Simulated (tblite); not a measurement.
# Geometry relaxation, with input and output: C$_{6}$H$_{12}$AlNO$_{2}$ (part 1 of 3)

System: C$_{6}$H$_{12}$AlNO$_{2}$.
Method: GFN2-xTB geometry optimisation, gas phase (tblite 0.8.0).

It belongs to a series of runs on one base structure; here: H on C replaced by NMe2.

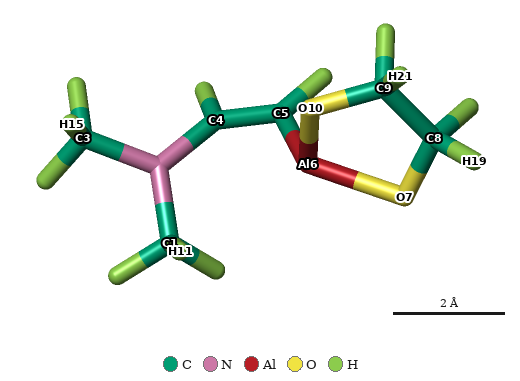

**Figure 1.** The input geometry (stick view, seen at a tilt; atoms are numbered from 1 in the order of the input). Sticks mark near contacts. Bond lengths as drawn: Al–C 1.96 Å, Al–O 1.86 to 1.87 Å, C–C 1.33 to 1.43 Å, C–H 1.07 to 1.14 Å, C–N 1.42 to 1.46 Å and C–O 1.37 to 1.38 Å.

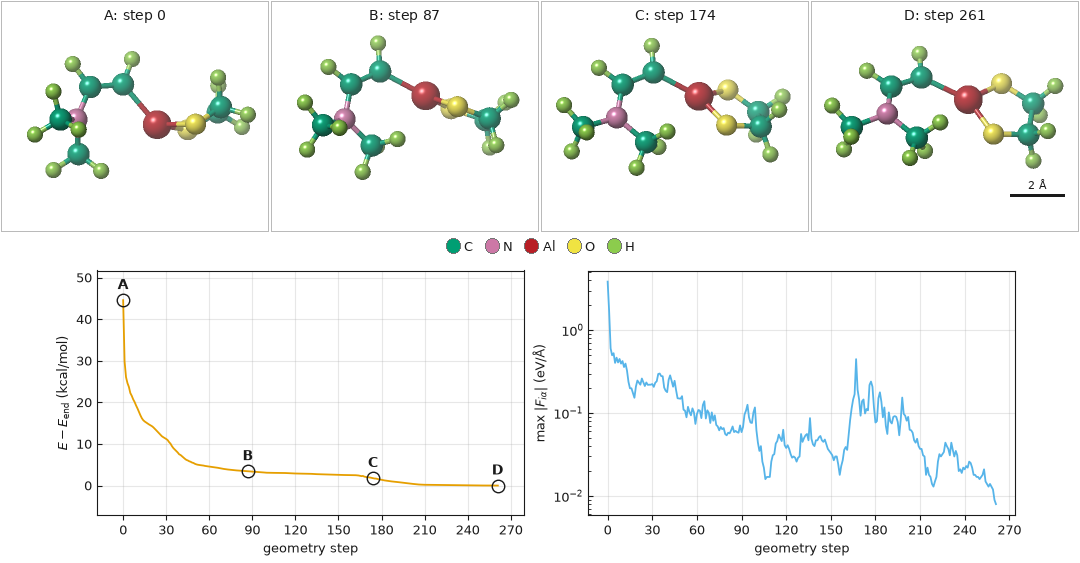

**Figure 2.** Frames of the relaxation (ball-and-stick view, seen at a tilt) above the curves, on which the letters mark them (steps are counted from 0).

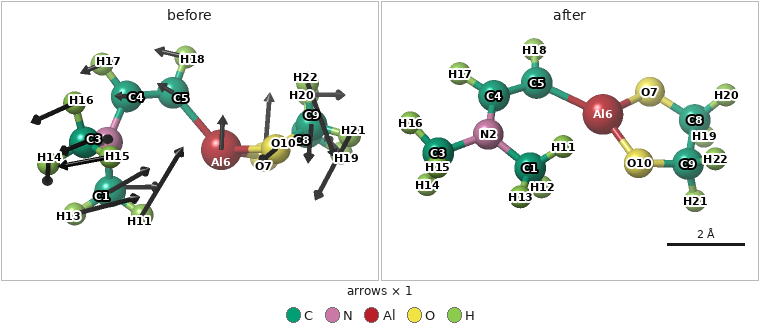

**Figure 3.** Before (left) and after (right) the relaxation, at one scale (ball-and-stick view, seen at a tilt). The black arrows give the displacements, at true length. Over 261 geometry steps the energy falls by 44.6 kcal/mol. Largest force component: 3.8 eV/Å at the start, 0.008 eV/Å at the end. The atom that moves furthest after the best rigid fit is H11 (2.46 Å). Largest moves by element: H 2.46 Å, O 1.74 Å, C 1.73 Å, Al 0.94 Å, N 0.41 Å. Among the contacts that change: Al6–O7 1.862 → 1.715 Å, Al6–O10 1.867 → 1.720 Å, C8–C9 1.429 → 1.573 Å, N2–C4 1.425 → 1.360 Å. Among the angles that change: C5–Al6–O10 118.0° → 142.8°, Al6–O10–C9 99.4° → 111.8°, Al6–O7–C8 100.6° → 112.4°. (Atoms are counted from 1 in the order of the input.)

The input and output of the run follow.

## Input file
```
{"job": {"kind": "relax", "xc": "GFN2-xTB", "basis": "xTB"}, "charge": 0, "multiplicity": 1}
C     -2.284500    -1.029400    -0.044700
N     -2.150900     0.399300    -0.289800
C     -3.052800     1.263300     0.470100
C     -1.188400     0.957200    -1.179500
C      0.097300     0.631600    -1.143500
Al     0.849500    -0.662800     0.129100
O      2.228400    -1.791900    -0.411600
C      3.322000    -1.074500     0.006500
C      3.112100    -0.055700     0.985900
O      1.858600    -0.004700     1.555400
H     -1.764500    -1.395400     0.841100
H     -1.981500    -1.636900    -0.931900
H     -3.388600    -1.253700     0.137200
H     -4.069200     0.828700     0.340900
H     -2.745900     1.400500     1.509900
H     -3.076200     2.274900     0.006600
H     -1.542800     1.672100    -1.896500
H      0.789800     1.078200    -1.851200
H      4.091800    -1.804000     0.361000
H      3.760600    -0.621800    -0.918200
H      3.852900    -0.113200     1.807200
H      3.271800     0.957500     0.515200
```

The first line tells a small driver script what to run in tblite; the rest is the geometry in Å.

Command:
```bash
OMP_NUM_THREADS=1 python <driver script> task.json out
```

## The program's output
```
step      E/eV     max force
  0    -845.62753    4.636
  1    -846.26635    1.763
  2    -846.43000    0.674
  3    -846.49211    0.614
  4    -846.53216    0.647
  5    -846.59572    0.529
  6    -846.62483    0.484
  7    -846.66193    0.429
  8    -846.68992    0.458
  9    -846.72531    0.428
 10    -846.75680    0.462
 11    -846.79178    0.460
 12    -846.82710    0.515
 13    -846.85774    0.381
 14    -846.87905    0.302
 15    -846.89242    0.214
 16    -846.90296    0.228
 17    -846.91359    0.202
 18    -846.92309    0.178
 19    -846.93147    0.232
 20    -846.94074    0.263
 21    -846.95276    0.259
 22    -846.96751    0.291
 23    -846.98348    0.346
 24    -846.99934    0.321
 25    -847.01536    0.223
 26    -847.03217    0.235
 27    -847.04658    0.272
 28    -847.05664    0.239
 29    -847.06510    0.283
 30    -847.07486    0.295
 31    -847.08646    0.265
 32    -847.10758    0.306
 33    -847.12381    0.322
 34    -847.14985    0.303
 35    -847.17010    0.322
 36    -847.18567    0.296
 37    -847.20040    0.404
 38    -847.21551    0.289
 39    -847.23433    0.270
 40    -847.24186    0.206
 41    -847.25493    0.260
 42    -847.26765    0.325
 43    -847.28124    0.319
 44    -847.29255    0.252
 45    -847.29823    0.325
 46    -847.30692    0.210
 47    -847.31229    0.191
 48    -847.32080    0.189
 49    -847.32505    0.190
 50    -847.33394    0.193
 51    -847.33941    0.149
 52    -847.34330    0.118
 53    -847.34593    0.101
 54    -847.34811    0.123
 55    -847.34997    0.143
 56    -847.35209    0.129
 57    -847.35571    0.127
 58    -847.35810    0.107
 59    -847.36095    0.105
 60    -847.36313    0.103
 61    -847.36502    0.113
 62    -847.36679    0.111
 63    -847.36874    0.100
 64    -847.37082    0.131
 65    -847.37291    0.142
 66    -847.37535    0.101
 67    -847.37844    0.129
 68    -847.38145    0.117
 69    -847.38422    0.107
 70    -847.38680    0.107
 71    -847.38916    0.084
 72    -847.39138    0.136
 73    -847.39316    0.095
 74    -847.39489    0.090
 75    -847.39641    0.082
 76    -847.39816    0.079
 77    -847.39978    0.074
 78    -847.40118    0.074
 79    -847.40254    0.077
 80    -847.40391    0.076
 81    -847.40505    0.068
 82    -847.40596    0.060
 83    -847.40691    0.064
 84    -847.40799    0.086
 85    -847.40917    0.073
 86    -847.41022    0.069
 87    -847.41111    0.071
 88    -847.41200    0.069
 89    -847.41314    0.080
 90    -847.41415    0.080
 91    -847.41494    0.080
 92    -847.41587    0.106
 93    -847.41722    0.125
 94    -847.41887    0.151
 95    -847.42036    0.101
 96    -847.42160    0.077
 97    -847.42240    0.076
 98    -847.42394    0.124
 99    -847.42545    0.140
100    -847.42655    0.072
101    -847.42707    0.047
102    -847.42736    0.037
103    -847.42763    0.054
104    -847.42791    0.035
105    -847.42807    0.024
106    -847.42817    0.022
107    -847.42827    0.021
108    -847.42839    0.023
109    -847.42852    0.022
110    -847.42866    0.030
111    -847.42882    0.037
112    -847.42910    0.043
113    -847.42961    0.048
114    -847.43047    0.057
115    -847.43153    0.058
116    -847.43247    0.059
117    -847.43316    0.048
118    -847.43355    0.094
119    -847.43406    0.047
120    -847.43462    0.039
121    -847.43519    0.044
122    -847.43550    0.042
123    -847.43584    0.044
124    -847.43611    0.040
125    -847.43634    0.035
126    -847.43657    0.035
127    -847.43686    0.031
128    -847.43716    0.036
129    -847.43744    0.040
130    -847.43773    0.060
131    -847.43823    0.060
132    -847.43924    0.055
133    -847.44009    0.058
134    -847.44089    0.073
135    -847.44159    0.050
136    -847.44210    0.126
137    -847.44261    0.055
138    -847.44293    0.048
139    -847.44325    0.054
140    -847.44375    0.056
141    -847.44420    0.065
142    -847.44481    0.057
143    -847.44547    0.057
144    -847.44625    0.054
145    -847.44690    0.049
146    -847.44754    0.057
147    -847.44799    0.050
148    -847.44838    0.044
149    -847.44880    0.042
150    -847.44923    0.037
151    -847.44958    0.044
152    -847.44987    0.030
153    -847.45014    0.031
154    -847.45037    0.031
155    -847.45058    0.032
156    -847.45073    0.025
157    -847.45085    0.025
158    -847.45097    0.031
159    -847.45114    0.037
160    -847.45145    0.039
161    -847.45193    0.042
162    -847.45254    0.064
163    -847.45354    0.093
164    -847.45540    0.132
165    -847.45840    0.208
166    -847.46203    0.217
167    -847.46014    0.539
168    -847.46726    0.215
169    -847.47015    0.182
170    -847.47328    0.117
171    -847.47473    0.183
172    -847.47665    0.173
173    -847.47978    0.115
174    -847.48298    0.134
175    -847.48681    0.139
176    -847.48751    0.285
177    -847.49103    0.278
178    -847.49378    0.290
179    -847.49790    0.125
180    -847.50020    0.087
181    -847.50373    0.120
182    -847.50662    0.203
183    -847.50888    0.216
184    -847.51028    0.159
185    -847.51352    0.092
186    -847.51550    0.140
187    -847.51722    0.088
188    -847.51866    0.081
189    -847.52014    0.110
190    -847.52135    0.095
191    -847.52337    0.090
192    -847.52541    0.107
193    -847.52732    0.104
194    -847.52882    0.100
195    -847.53048    0.087
196    -847.53245    0.075
197    -847.53524    0.116
198    -847.53715    0.164
199    -847.53879    0.105
200    -847.54034    0.099
201    -847.54204    0.088
202    -847.54340    0.108
203    -847.54510    0.086
204    -847.54692    0.082
205    -847.54828    0.071
206    -847.54941    0.061
207    -847.55029    0.052
208    -847.55116    0.061
209    -847.55182    0.048
210    -847.55222    0.042
211    -847.55243    0.045
212    -847.55270    0.037
213    -847.55295    0.031
214    -847.55309    0.024
215    -847.55319    0.023
216    -847.55328    0.022
217    -847.55337    0.019
218    -847.55345    0.016
219    -847.55351    0.017
220    -847.55359    0.021
221    -847.55369    0.027
222    -847.55386    0.029
223    -847.55409    0.033
224    -847.55440    0.038
225    -847.55477    0.038
226    -847.55518    0.044
227    -847.55559    0.044
228    -847.55602    0.041
229    -847.55642    0.045
230    -847.55674    0.038
231    -847.55692    0.059
232    -847.55713    0.038
233    -847.55731    0.033
234    -847.55765    0.036
235    -847.55780    0.033
236    -847.55802    0.027
237    -847.55817    0.025
238    -847.55832    0.024
239    -847.55849    0.024
240    -847.55864    0.023
241    -847.55878    0.025
242    -847.55891    0.026
243    -847.55901    0.035
244    -847.55912    0.033
245    -847.55922    0.028
246    -847.55933    0.022
247    -847.55944    0.021
248    -847.55955    0.021
249    -847.55964    0.022
250    -847.55972    0.025
251    -847.55980    0.020
252    -847.55988    0.020
253    -847.55997    0.022
254    -847.56005    0.020
255    -847.56010    0.015
256    -847.56016    0.016
257    -847.56023    0.017
258    -847.56030    0.017
259    -847.56034    0.014
260    -847.56037    0.012
261    -847.56039    0.009
```

## Trajectory as extended XYZ (Å, eV, eV/Å), 22 of the 262 frames kept, from step=0 to step=261
```
22
Properties=species:S:1:pos:R:3:forces:R:3 step=0 energy=-845.62753
C    -2.2845   -1.0294   -0.0447   -0.9930   0.2440  -0.6160
N    -2.1509    0.3993   -0.2898    0.2330   0.1480  -0.5140
C    -3.0528    1.2633    0.4701   -0.1680   0.0990  -1.4970
C    -1.1884    0.9572   -1.1795   -0.8980  -0.6790   1.3180
C     0.0973    0.6316   -1.1435    0.4500  -0.5900  -0.0560
Al    0.8495   -0.6628    0.1291    2.5640  -0.4080   0.9510
O     2.2284   -1.7919   -0.4116   -2.6430   0.8900   0.5930
C     3.3220   -1.0745    0.0065    2.3260  -2.6570  -3.0040
C     3.1121   -0.0557    0.9859    0.3650   3.8430   2.3150
O     1.8586   -0.0047    1.5554   -2.1480  -1.0380  -1.1750
H    -1.7645   -1.3954    0.8411    0.4150  -0.0440   0.2680
H    -1.9815   -1.6369   -0.9319    0.0160   0.5790   0.5580
H    -3.3886   -1.2537    0.1372    1.1270   0.2830  -0.2320
H    -4.0692    0.8287    0.3409    0.4130   0.3720   0.6100
H    -2.7459    1.4005    1.5099   -0.1490  -0.3270  -0.0490
H    -3.0762    2.2749    0.0066    0.1190  -0.6100   0.1950
H    -1.5428    1.6721   -1.8965   -0.4810   0.5110  -0.0050
H     0.7898    1.0782   -1.8512   -0.2570  -0.0180  -0.0880
H     4.0918   -1.8040    0.3610   -0.3350   0.1020  -0.0880
H     3.7606   -0.6218   -0.9182    0.0470  -0.0970   0.3970
H     3.8529   -0.1132    1.8072   -0.1310  -0.0850  -0.0810
H     3.2718    0.9575    0.5152    0.1290  -0.5180   0.2000
22
Properties=species:S:1:pos:R:3:forces:R:3 step=12 energy=-846.82710
C    -2.2538   -1.0054   -0.0462   -0.0270   0.1960  -0.0340
N    -2.3204    0.3686   -0.4289    0.1600   0.1200  -0.1760
C    -3.1119    1.2522    0.3907    0.0540  -0.0380  -0.2500
C    -1.2507    0.9481   -1.0837    0.0990  -0.0220  -0.0830
C    -0.0212    0.4251   -1.2019    0.0440   0.0770   0.0570
Al    0.9274   -0.6923    0.1235   -0.2500   0.2150  -0.3950
O     2.1784   -1.6921   -0.4593    0.1290   0.0660   0.1200
C     3.3873   -1.1214   -0.0427    0.1980   0.0060   0.0120
C     3.1382    0.0116    1.0322    0.0480   0.0340  -0.0580
O     1.7865    0.0305    1.4287    0.0820  -0.0670  -0.1890
H    -1.6084   -1.2148    0.8409    0.0200   0.1090  -0.0690
H    -1.8439   -1.5678   -0.8943   -0.1120  -0.0270   0.1920
H    -3.2825   -1.3115    0.1754    0.2640  -0.2070   0.0300
H    -4.1543    0.9192    0.3988    0.1250   0.0150   0.1970
H    -2.6959    1.3099    1.4064   -0.2410   0.0260  -0.0240
H    -3.0597    2.2379   -0.0710   -0.1360   0.0600   0.1690
H    -1.5316    1.8594   -1.6232   -0.0280  -0.1620   0.1320
H     0.6435    0.9863   -1.8671   -0.1450  -0.1520   0.2020
H     4.0360   -1.9219    0.3456   -0.1000   0.1910   0.0980
H     3.8799   -0.6831   -0.9256   -0.0460  -0.0130   0.2620
H     3.7765   -0.1083    1.9251   -0.1730  -0.1420  -0.2630
H     3.3703    0.9894    0.5759    0.0360  -0.2850   0.0710
22
Properties=species:S:1:pos:R:3:forces:R:3 step=25 energy=-847.01536
C    -2.1711   -0.9244    0.0130    0.1800  -0.1100   0.0640
N    -2.3776    0.3945   -0.4776   -0.0840  -0.0750   0.1740
C    -3.1965    1.2275    0.3729   -0.0120   0.1410   0.0570
C    -1.2963    0.9718   -1.1114   -0.1640   0.0540   0.0150
C    -0.0878    0.4237   -1.3120   -0.1400   0.1440   0.0090
Al    0.9565   -0.7132   -0.1333   -0.0290   0.0960  -0.0060
O     2.2797   -1.7128   -0.5619   -0.1050   0.0850   0.0380
C     3.4480   -1.1685   -0.0102   -0.1220   0.0130   0.0880
C     3.1075   -0.0336    1.0214   -0.0400  -0.1260  -0.0360
O     1.7247    0.1058    1.1708    0.0140  -0.1190  -0.0880
H    -1.4015   -0.9459    0.8262   -0.0720  -0.1000   0.0050
H    -1.7713   -1.5168   -0.8101   -0.0040  -0.2120  -0.0230
H    -3.1081   -1.3594    0.3676    0.1480   0.1000   0.0310
H    -4.2179    0.8445    0.4422    0.1310  -0.1660  -0.0330
H    -2.7751    1.3025    1.3863   -0.0410  -0.0520  -0.0600
H    -3.2558    2.2313   -0.0314    0.0520   0.1580  -0.1490
H    -1.5764    1.9115   -1.5748    0.0320   0.1340  -0.0400
H     0.5751    1.0564   -1.8922   -0.0070   0.0320  -0.1700
H     4.0113   -1.9544    0.4939    0.0620  -0.1690   0.0080
H     4.0550   -0.7589   -0.8197    0.0770   0.0510  -0.0100
H     3.5554   -0.2721    1.9896    0.0320   0.0580   0.0720
H     3.5117    0.9100    0.6497    0.0910   0.0610   0.0540
```

The GFN2-xTB geometry optimisation behind this (22 atoms in its input) took 2.7 s of wall time on one thread of Arm Neoverse V1, with a peak memory of 0.18 GiB. The host was shared with other jobs.
